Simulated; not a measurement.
## Run report: CH$_{6}$BNO, molecular dynamics (part 1 of 3)

CH$_{6}$BNO, computed with RKS BHLYP/6-31G*.

It belongs to a series of runs on one base structure; here: dynamics from the start. Figures and captions count atoms from 1; the log counts them from 0 in places.

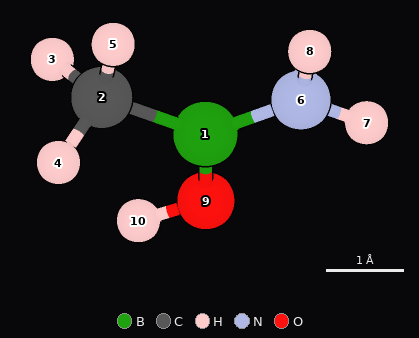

*The structure as given in the input (ball-and-stick view, seen at a tilt; atoms are numbered from 1 in the order of the input).*

Input:
```yaml
crystal:
  periodic: [false, false, false]
  atoms:
    - { symbol: B, position_ang: [0.115399, -0.225751, -0.029273] }
    - { symbol: C, position_ang: [-0.015977, 0.089944, 1.516153] }
    - { symbol: H, position_ang: [-0.92379, 0.658344, 1.724293] }
    - { symbol: H, position_ang: [-0.08461, -0.829161, 2.099922] }
    - { symbol: H, position_ang: [0.820477, 0.662063, 1.91111] }
    - { symbol: "N", position_ang: [1.218877, 0.200515, -0.779829] }
    - { symbol: H, position_ang: [1.304929, 0.0027, -1.757522] }
    - { symbol: H, position_ang: [1.980126, 0.719556, -0.39472] }
    - { symbol: O, position_ang: [-0.85056, -0.933162, -0.701724] }
    - { symbol: H, position_ang: [-1.571872, -1.191748, -0.133409] }
basis:
  gaussian: { orbitals: "6-31G*" }
hamiltonian:
  xc: { name: BHLYP }
md:
  timestep: 0.25
  n_steps: 100
  ensemble: nve
  temperature: 1000.0
  initial_velocities: maxwell_boltzmann
  seed: 886607
  masses: [{ species: H, mass: 2.014 }]
```

Command:
```bash
dft run input.yaml --threads 1 --pin off --max-ram 2048MiB --backend cpu --events-out ev --progress --plain --runs-dir out
```

Log:
```
Engine: dft, x86_64-unknown-linux-gnu
Functional definition: BHLYP
  parameter a = 0.5
  exchange = (1 - a)*b88_x + a*exact_x
  correlation = lyp_c
832 factors; integrals over basis functions are off by at most 3.7e-4 eV
mean field evaluation 1: about -5341.4566 eV, gradient 5.8e1 eV
mean field evaluation 2: about -5342.7125 eV, gradient 5.3e1 eV
mean field evaluation 4: about -5347.9040 eV, gradient 1.5e0 eV
mean field evaluation 8: about -5347.9050 eV, gradient 8.3e-2 eV
mean field -5347.90502892 eV, -196.5318848727 hartree, gradient 1.6e-5 eV, S^2 0.000000; 0 other end points of the search recorded, 0 dependent functions left out
the calculation of the forces begins
reference -5347.90515390 eV, -196.5318894655 hartree; 16, 16 occupied and 56, 56 virtual orbitals, 832 factors
md step     0: t =     0.00 fs  T =  1000.0 K  F+E_penalty+E_count = -5347.90502892 eV  E_kin = 1.034080 eV  conserved = -5346.87094893 eV  (24 SCF iters)
these checks for a lower state are left out or cut short: starts, cluster_reference, orbital_swaps, neighbouring_geometries, increment
832 factors; integrals over basis functions are off by at most 3.6e-4 eV
mean field evaluation 16: about -5347.9042 eV, gradient 7.1e-1 eV
mean field -5347.90163598 eV, -196.5317601845 hartree, gradient 6.2e-5 eV, S^2 0.000000; 0 other end points of the search recorded, 0 dependent functions left out
the calculation of the forces begins
reference -5347.90176085 eV, -196.5317647731 hartree; 16, 16 occupied and 56, 56 virtual orbitals, 832 factors
md step     1: t =     0.25 fs  T =   996.7 K  F+E_penalty+E_count = -5347.90163598 eV  E_kin = 1.030702 eV  conserved = -5346.87093410 eV  (24 SCF iters)
[... from here on the SCF iterations and repeated set-up lines of each step are left out, up to the last step ...]
md step     2: t =     0.50 fs  T =   986.8 K  F+E_penalty+E_count = -5347.89132142 eV  E_kin = 1.020415 eV  conserved = -5346.87090617 eV  (25 SCF iters)
md step     3: t =     0.75 fs  T =   970.6 K  F+E_penalty+E_count = -5347.87449822 eV  E_kin = 1.003632 eV  conserved = -5346.87086605 eV  (25 SCF iters)
md step     4: t =     1.00 fs  T =   948.6 K  F+E_penalty+E_count = -5347.85177321 eV  E_kin = 0.980958 eV  conserved = -5346.87081539 eV  (25 SCF iters)
md step     5: t =     1.25 fs  T =   921.8 K  F+E_penalty+E_count = -5347.82392163 eV  E_kin = 0.953165 eV  conserved = -5346.87075618 eV  (25 SCF iters)
md step     6: t =     1.50 fs  T =   890.8 K  F+E_penalty+E_count = -5347.79185423 eV  E_kin = 0.921163 eV  conserved = -5346.87069120 eV  (25 SCF iters)
md step     7: t =     1.75 fs  T =   856.8 K  F+E_penalty+E_count = -5347.75657627 eV  E_kin = 0.885953 eV  conserved = -5346.87062326 eV  (25 SCF iters)
md step     8: t =     2.00 fs  T =   820.6 K  F+E_penalty+E_count = -5347.71914220 eV  E_kin = 0.848587 eV  conserved = -5346.87055547 eV  (25 SCF iters)
md step     9: t =     2.25 fs  T =   783.4 K  F+E_penalty+E_count = -5347.68060739 eV  E_kin = 0.810117 eV  conserved = -5346.87049078 eV  (25 SCF iters)
md step    10: t =     2.50 fs  T =   746.1 K  F+E_penalty+E_count = -5347.64198082 eV  E_kin = 0.771549 eV  conserved = -5346.87043204 eV  (25 SCF iters)
md step    11: t =     2.75 fs  T =   709.6 K  F+E_penalty+E_count = -5347.60418131 eV  E_kin = 0.733800 eV  conserved = -5346.87038154 eV  (25 SCF iters)
md step    12: t =     3.00 fs  T =   674.7 K  F+E_penalty+E_count = -5347.56800107 eV  E_kin = 0.697660 eV  conserved = -5346.87034098 eV  (26 SCF iters)
md step    13: t =     3.25 fs  T =   641.9 K  F+E_penalty+E_count = -5347.53407892 eV  E_kin = 0.663768 eV  conserved = -5346.87031130 eV  (25 SCF iters)
md step    14: t =     3.50 fs  T =   611.7 K  F+E_penalty+E_count = -5347.50288520 eV  E_kin = 0.632593 eV  conserved = -5346.87029263 eV  (25 SCF iters)
md step    15: t =     3.75 fs  T =   584.5 K  F+E_penalty+E_count = -5347.47471870 eV  E_kin = 0.604434 eV  conserved = -5346.87028425 eV  (25 SCF iters)
md step    16: t =     4.00 fs  T =   560.3 K  F+E_penalty+E_count = -5347.44971591 eV  E_kin = 0.579431 eV  conserved = -5346.87028508 eV  (26 SCF iters)
md step    17: t =     4.25 fs  T =   539.2 K  F+E_penalty+E_count = -5347.42786945 eV  E_kin = 0.557576 eV  conserved = -5346.87029339 eV  (26 SCF iters)
md step    18: t =     4.50 fs  T =   521.0 K  F+E_penalty+E_count = -5347.40905458 eV  E_kin = 0.538747 eV  conserved = -5346.87030709 eV  (25 SCF iters)
md step    19: t =     4.75 fs  T =   505.5 K  F+E_penalty+E_count = -5347.39306030 eV  E_kin = 0.522736 eV  conserved = -5346.87032409 eV  (25 SCF iters)
md step    20: t =     5.00 fs  T =   492.5 K  F+E_penalty+E_count = -5347.37962155 eV  E_kin = 0.509279 eV  conserved = -5346.87034242 eV  (25 SCF iters)
md step    21: t =     5.25 fs  T =   481.7 K  F+E_penalty+E_count = -5347.36845005 eV  E_kin = 0.498090 eV  conserved = -5346.87036035 eV  (25 SCF iters)
md step    22: t =     5.50 fs  T =   472.8 K  F+E_penalty+E_count = -5347.35926132 eV  E_kin = 0.488885 eV  conserved = -5346.87037651 eV  (25 SCF iters)
md step    23: t =     5.75 fs  T =   465.5 K  F+E_penalty+E_count = -5347.35179648 eV  E_kin = 0.481407 eV  conserved = -5346.87038993 eV  (26 SCF iters)
md step    24: t =     6.00 fs  T =   459.8 K  F+E_penalty+E_count = -5347.34583791 eV  E_kin = 0.475438 eV  conserved = -5346.87040000 eV  (25 SCF iters)
md step    25: t =     6.25 fs  T =   455.3 K  F+E_penalty+E_count = -5347.34121899 eV  E_kin = 0.470812 eV  conserved = -5346.87040663 eV  (25 SCF iters)
md step    26: t =     6.50 fs  T =   452.0 K  F+E_penalty+E_count = -5347.33782747 eV  E_kin = 0.467418 eV  conserved = -5346.87040986 eV  (25 SCF iters)
md step    27: t =     6.75 fs  T =   449.9 K  F+E_penalty+E_count = -5347.33560463 eV  E_kin = 0.465195 eV  conserved = -5346.87041001 eV  (25 SCF iters)
md step    28: t =     7.00 fs  T =   448.8 K  F+E_penalty+E_count = -5347.33454002 eV  E_kin = 0.464132 eV  conserved = -5346.87040768 eV  (25 SCF iters)
md step    29: t =     7.25 fs  T =   449.0 K  F+E_penalty+E_count = -5347.33466306 eV  E_kin = 0.464260 eV  conserved = -5346.87040351 eV  (25 SCF iters)
md step    30: t =     7.50 fs  T =   450.3 K  F+E_penalty+E_count = -5347.33603289 eV  E_kin = 0.465635 eV  conserved = -5346.87039834 eV  (25 SCF iters)
md step    31: t =     7.75 fs  T =   452.9 K  F+E_penalty+E_count = -5347.33872626 eV  E_kin = 0.468333 eV  conserved = -5346.87039287 eV  (25 SCF iters)
md step    32: t =     8.00 fs  T =   456.9 K  F+E_penalty+E_count = -5347.34282538 eV  E_kin = 0.472437 eV  conserved = -5346.87038801 eV  (25 SCF iters)
md step    33: t =     8.25 fs  T =   462.3 K  F+E_penalty+E_count = -5347.34840498 eV  E_kin = 0.478020 eV  conserved = -5346.87038458 eV  (25 SCF iters)
md step    34: t =     8.50 fs  T =   469.1 K  F+E_penalty+E_count = -5347.35551973 eV  E_kin = 0.485136 eV  conserved = -5346.87038333 eV  (25 SCF iters)
md step    35: t =     8.75 fs  T =   477.5 K  F+E_penalty+E_count = -5347.36419213 eV  E_kin = 0.493807 eV  conserved = -5346.87038467 eV  (25 SCF iters)
md step    36: t =     9.00 fs  T =   487.4 K  F+E_penalty+E_count = -5347.37440235 eV  E_kin = 0.504013 eV  conserved = -5346.87038945 eV  (25 SCF iters)
md step    37: t =     9.25 fs  T =   498.7 K  F+E_penalty+E_count = -5347.38607797 eV  E_kin = 0.515680 eV  conserved = -5346.87039811 eV  (25 SCF iters)
md step    38: t =     9.50 fs  T =   511.3 K  F+E_penalty+E_count = -5347.39908676 eV  E_kin = 0.528676 eV  conserved = -5346.87041099 eV  (25 SCF iters)
md step    39: t =     9.75 fs  T =   524.9 K  F+E_penalty+E_count = -5347.41323156 eV  E_kin = 0.542803 eV  conserved = -5346.87042824 eV  (25 SCF iters)
md step    40: t =    10.00 fs  T =   539.4 K  F+E_penalty+E_count = -5347.42824806 eV  E_kin = 0.557798 eV  conserved = -5346.87044981 eV  (26 SCF iters)
md step    41: t =    10.25 fs  T =   554.4 K  F+E_penalty+E_count = -5347.44380593 eV  E_kin = 0.573331 eV  conserved = -5346.87047535 eV  (25 SCF iters)
md step    42: t =    10.50 fs  T =   569.6 K  F+E_penalty+E_count = -5347.45951374 eV  E_kin = 0.589009 eV  conserved = -5346.87050436 eV  (25 SCF iters)
md step    43: t =    10.75 fs  T =   584.5 K  F+E_penalty+E_count = -5347.47492730 eV  E_kin = 0.604391 eV  conserved = -5346.87053610 eV  (25 SCF iters)
md step    44: t =    11.00 fs  T =   598.6 K  F+E_penalty+E_count = -5347.48956165 eV  E_kin = 0.618992 eV  conserved = -5346.87056960 eV  (25 SCF iters)
md step    45: t =    11.25 fs  T =   611.5 K  F+E_penalty+E_count = -5347.50290619 eV  E_kin = 0.632302 eV  conserved = -5346.87060380 eV  (25 SCF iters)
md step    46: t =    11.50 fs  T =   622.6 K  F+E_penalty+E_count = -5347.51444210 eV  E_kin = 0.643805 eV  conserved = -5346.87063748 eV  (25 SCF iters)
md step    47: t =    11.75 fs  T =   631.5 K  F+E_penalty+E_count = -5347.52366161 eV  E_kin = 0.652992 eV  conserved = -5346.87066937 eV  (26 SCF iters)
md step    48: t =    12.00 fs  T =   637.7 K  F+E_penalty+E_count = -5347.53008777 eV  E_kin = 0.659390 eV  conserved = -5346.87069819 eV  (25 SCF iters)
md step    49: t =    12.25 fs  T =   640.7 K  F+E_penalty+E_count = -5347.53329423 eV  E_kin = 0.662571 eV  conserved = -5346.87072280 eV  (25 SCF iters)
md step    50: t =    12.50 fs  T =   640.4 K  F+E_penalty+E_count = -5347.53292364 eV  E_kin = 0.662182 eV  conserved = -5346.87074210 eV  (25 SCF iters)
md step    51: t =    12.75 fs  T =   636.3 K  F+E_penalty+E_count = -5347.52870471 eV  E_kin = 0.657949 eV  conserved = -5346.87075536 eV  (25 SCF iters)
md step    52: t =    13.00 fs  T =   628.3 K  F+E_penalty+E_count = -5347.52046583 eV  E_kin = 0.649704 eV  conserved = -5346.87076139 eV  (25 SCF iters)
md step    53: t =    13.25 fs  T =   616.4 K  F+E_penalty+E_count = -5347.50814819 eV  E_kin = 0.637388 eV  conserved = -5346.87075998 eV  (26 SCF iters)
md step    54: t =    13.50 fs  T =   600.6 K  F+E_penalty+E_count = -5347.49181336 eV  E_kin = 0.621063 eV  conserved = -5346.87075052 eV  (25 SCF iters)
md step    55: t =    13.75 fs  T =   581.1 K  F+E_penalty+E_count = -5347.47165034 eV  E_kin = 0.600917 eV  conserved = -5346.87073316 eV  (25 SCF iters)
md step    56: t =    14.00 fs  T =   558.2 K  F+E_penalty+E_count = -5347.44797689 eV  E_kin = 0.577269 eV  conserved = -5346.87070745 eV  (25 SCF iters)
md step    57: t =    14.25 fs  T =   532.4 K  F+E_penalty+E_count = -5347.42124040 eV  E_kin = 0.550567 eV  conserved = -5346.87067379 eV  (25 SCF iters)
md step    58: t =    14.50 fs  T =   504.2 K  F+E_penalty+E_count = -5347.39201278 eV  E_kin = 0.521380 eV  conserved = -5346.87063266 eV  (25 SCF iters)
md step    59: t =    14.75 fs  T =   474.2 K  F+E_penalty+E_count = -5347.36098232 eV  E_kin = 0.490397 eV  conserved = -5346.87058486 eV  (25 SCF iters)
md step    60: t =    15.00 fs  T =   443.3 K  F+E_penalty+E_count = -5347.32894033 eV  E_kin = 0.458409 eV  conserved = -5346.87053140 eV  (25 SCF iters)
md step    61: t =    15.25 fs  T =   412.2 K  F+E_penalty+E_count = -5347.29676314 eV  E_kin = 0.426289 eV  conserved = -5346.87047391 eV  (25 SCF iters)
md step    62: t =    15.50 fs  T =   382.0 K  F+E_penalty+E_count = -5347.26538765 eV  E_kin = 0.394973 eV  conserved = -5346.87041422 eV  (25 SCF iters)
md step    63: t =    15.75 fs  T =   353.4 K  F+E_penalty+E_count = -5347.23578184 eV  E_kin = 0.365427 eV  conserved = -5346.87035448 eV  (25 SCF iters)
md step    64: t =    16.00 fs  T =   327.5 K  F+E_penalty+E_count = -5347.20890980 eV  E_kin = 0.338613 eV  conserved = -5346.87029718 eV  (22 SCF iters)
md step    65: t =    16.25 fs  T =   305.1 K  F+E_penalty+E_count = -5347.18569268 eV  E_kin = 0.315448 eV  conserved = -5346.87024495 eV  (22 SCF iters)
md step    66: t =    16.50 fs  T =   287.0 K  F+E_penalty+E_count = -5347.16696732 eV  E_kin = 0.296767 eV  conserved = -5346.87020042 eV  (22 SCF iters)
md step    67: t =    16.75 fs  T =   273.9 K  F+E_penalty+E_count = -5347.15344502 eV  E_kin = 0.283279 eV  conserved = -5346.87016607 eV  (22 SCF iters)
md step    68: t =    17.00 fs  T =   266.4 K  F+E_penalty+E_count = -5347.14567335 eV  E_kin = 0.275529 eV  conserved = -5346.87014393 eV  (23 SCF iters)
md step    69: t =    17.25 fs  T =   264.8 K  F+E_penalty+E_count = -5347.14400422 eV  E_kin = 0.273869 eV  conserved = -5346.87013550 eV  (22 SCF iters)
md step    70: t =    17.50 fs  T =   269.3 K  F+E_penalty+E_count = -5347.14857100 eV  E_kin = 0.278430 eV  conserved = -5346.87014148 eV  (22 SCF iters)
md step    71: t =    17.75 fs  T =   279.6 K  F+E_penalty+E_count = -5347.15927732 eV  E_kin = 0.289116 eV  conserved = -5346.87016180 eV  (22 SCF iters)
md step    72: t =    18.00 fs  T =   295.5 K  F+E_penalty+E_count = -5347.17579843 eV  E_kin = 0.305603 eV  conserved = -5346.87019556 eV  (22 SCF iters)
md step    73: t =    18.25 fs  T =   316.6 K  F+E_penalty+E_count = -5347.19759554 eV  E_kin = 0.327355 eV  conserved = -5346.87024087 eV  (22 SCF iters)
md step    74: t =    18.50 fs  T =   342.0 K  F+E_penalty+E_count = -5347.22394275 eV  E_kin = 0.353647 eV  conserved = -5346.87029554 eV  (22 SCF iters)
md step    75: t =    18.75 fs  T =   371.0 K  F+E_penalty+E_count = -5347.25396257 eV  E_kin = 0.383606 eV  conserved = -5346.87035681 eV  (22 SCF iters)
md step    76: t =    19.00 fs  T =   402.5 K  F+E_penalty+E_count = -5347.28666871 eV  E_kin = 0.416247 eV  conserved = -5346.87042176 eV  (25 SCF iters)
md step    77: t =    19.25 fs  T =   435.7 K  F+E_penalty+E_count = -5347.32101163 eV  E_kin = 0.450524 eV  conserved = -5346.87048741 eV  (25 SCF iters)
md step    78: t =    19.50 fs  T =   469.4 K  F+E_penalty+E_count = -5347.35592414 eV  E_kin = 0.485373 eV  conserved = -5346.87055121 eV  (25 SCF iters)
md step    79: t =    19.75 fs  T =   502.6 K  F+E_penalty+E_count = -5347.39036300 eV  E_kin = 0.519752 eV  conserved = -5346.87061093 eV  (25 SCF iters)
md step    80: t =    20.00 fs  T =   534.5 K  F+E_penalty+E_count = -5347.42334527 eV  E_kin = 0.552681 eV  conserved = -5346.87066467 eV  (25 SCF iters)
md step    81: t =    20.25 fs  T =   564.0 K  F+E_penalty+E_count = -5347.45397787 eV  E_kin = 0.583267 eV  conserved = -5346.87071105 eV  (25 SCF iters)
md step    82: t =    20.50 fs  T =   590.6 K  F+E_penalty+E_count = -5347.48148001 eV  E_kin = 0.610731 eV  conserved = -5346.87074938 eV  (25 SCF iters)
md step    83: t =    20.75 fs  T =   613.5 K  F+E_penalty+E_count = -5347.50519762 eV  E_kin = 0.634419 eV  conserved = -5346.87077904 eV  (25 SCF iters)
md step    84: t =    21.00 fs  T =   632.3 K  F+E_penalty+E_count = -5347.52461303 eV  E_kin = 0.653813 eV  conserved = -5346.87079991 eV  (25 SCF iters)
md step    85: t =    21.25 fs  T =   646.5 K  F+E_penalty+E_count = -5347.53934857 eV  E_kin = 0.668537 eV  conserved = -5346.87081192 eV  (25 SCF iters)
md step    86: t =    21.50 fs  T =   656.0 K  F+E_penalty+E_count = -5347.54916714 eV  E_kin = 0.678352 eV  conserved = -5346.87081535 eV  (25 SCF iters)
md step    87: t =    21.75 fs  T =   660.6 K  F+E_penalty+E_count = -5347.55396944 eV  E_kin = 0.683159 eV  conserved = -5346.87081062 eV  (25 SCF iters)
md step    88: t =    22.00 fs  T =   660.5 K  F+E_penalty+E_count = -5347.55378900 eV  E_kin = 0.682991 eV  conserved = -5346.87079806 eV  (25 SCF iters)
md step    89: t =    22.25 fs  T =   655.7 K  F+E_penalty+E_count = -5347.54878607 eV  E_kin = 0.678008 eV  conserved = -5346.87077828 eV  (25 SCF iters)
md step    90: t =    22.50 fs  T =   646.5 K  F+E_penalty+E_count = -5347.53923922 eV  E_kin = 0.668487 eV  conserved = -5346.87075196 eV  (25 SCF iters)
md step    91: t =    22.75 fs  T =   633.2 K  F+E_penalty+E_count = -5347.52553523 eV  E_kin = 0.654815 eV  conserved = -5346.87071974 eV  (25 SCF iters)
md step    92: t =    23.00 fs  T =   616.5 K  F+E_penalty+E_count = -5347.50815729 eV  E_kin = 0.637475 eV  conserved = -5346.87068263 eV  (25 SCF iters)
md step    93: t =    23.25 fs  T =   596.7 K  F+E_penalty+E_count = -5347.48767021 eV  E_kin = 0.617029 eV  conserved = -5346.87064166 eV  (25 SCF iters)
md step    94: t =    23.50 fs  T =   574.5 K  F+E_penalty+E_count = -5347.46470341 eV  E_kin = 0.594105 eV  conserved = -5346.87059794 eV  (25 SCF iters)
md step    95: t =    23.75 fs  T =   550.6 K  F+E_penalty+E_count = -5347.43993191 eV  E_kin = 0.569379 eV  conserved = -5346.87055290 eV  (25 SCF iters)
md step    96: t =    24.00 fs  T =   525.6 K  F+E_penalty+E_count = -5347.41405463 eV  E_kin = 0.543547 eV  conserved = -5346.87050794 eV  (25 SCF iters)
md step    97: t =    24.25 fs  T =   500.3 K  F+E_penalty+E_count = -5347.38777176 eV  E_kin = 0.517307 eV  conserved = -5346.87046446 eV  (25 SCF iters)
md step    98: t =    24.50 fs  T =   475.1 K  F+E_penalty+E_count = -5347.36176178 eV  E_kin = 0.491338 eV  conserved = -5346.87042394 eV  (25 SCF iters)
md step    99: t =    24.75 fs  T =   450.9 K  F+E_penalty+E_count = -5347.33665849 eV  E_kin = 0.466271 eV  conserved = -5346.87038738 eV  (25 SCF iters)
these checks for a lower state are left out or cut short: starts, cluster_reference, orbital_swaps, neighbouring_geometries, increment
832 factors; integrals over basis functions are off by at most 4.2e-4 eV
mean field -5347.31303133 eV, -196.5101293626 hartree, gradient 6.4e-5 eV, S^2 0.000000; 0 other end points of the search recorded, 0 dependent functions left out
the calculation of the forces begins
reference -5347.31315694 eV, -196.5101339787 hartree; 16, 16 occupied and 56, 56 virtual orbitals, 832 factors
832 factors; integrals over basis functions are off by at most 4.2e-4 eV
mean field evaluation 608: about -5347.3130 eV, gradient 1.5e-4 eV
mean field -5347.31303133 eV, -196.5101293626 hartree, gradient 6.4e-5 eV, S^2 0.000000; 1 other end points of the search recorded, 0 dependent functions left out
the calculation of the forces begins
reference -5347.31315694 eV, -196.5101339787 hartree; 16, 16 occupied and 56, 56 virtual orbitals, 832 factors
md step   100: t =    25.00 fs  T =   428.1 K  F+E_penalty+E_count = -5347.31303133 eV  E_kin = 0.442675 eV  conserved = -5346.87035636 eV  (25 SCF iters)
```

Cost: the BHLYP/6-31G* dynamics run behind this (10 atoms in its input) needed 2.1 min (wall time) on one thread of Intel Xeon 6975P-C (Granite Rapids), with a peak memory of 0.15 GiB. The host was shared, so the time is rough. The program was a development build.
